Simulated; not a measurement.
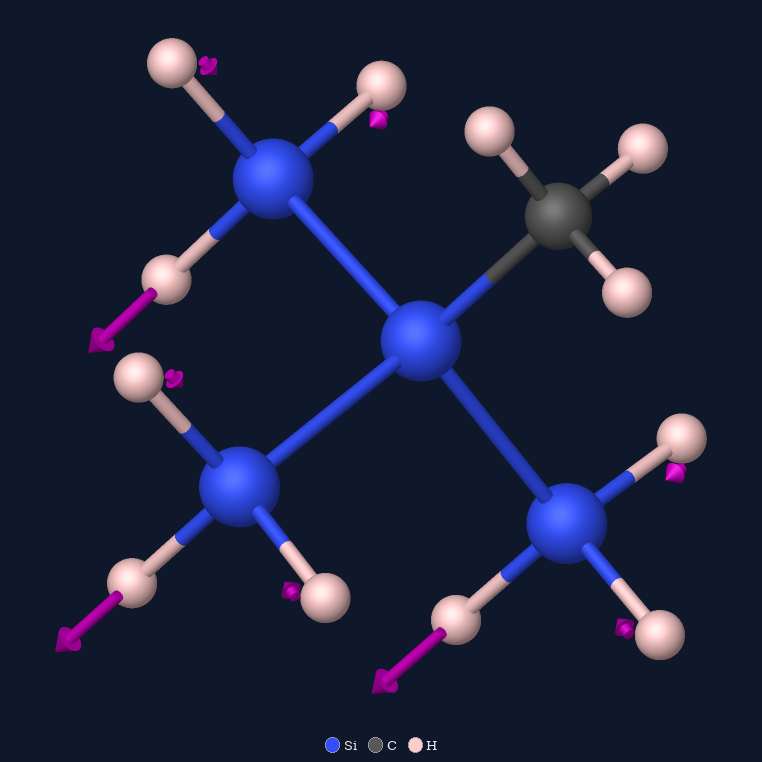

The arrows show one normal mode. Harmonic vibrations computed with RKS PBE0-D4/def2-TZVP at a stationary point of the same level.

**What kind of motion is it?**

Mostly in-phase stretching of 3 Si–H bonds.

**At what wavenumber does it lie?**

2224 cm⁻¹; it is mode 42 of 45 counted from the lowest.

Timing: the PBE0-D4/def2-TZVP vibrational analysis behind this (17 atoms in its input) took 4.4 min of wall time on one NVIDIA H100 GPU, with 4 threads of AMD EPYC 7R13. The host and GPU were shared, and the program was a development build.
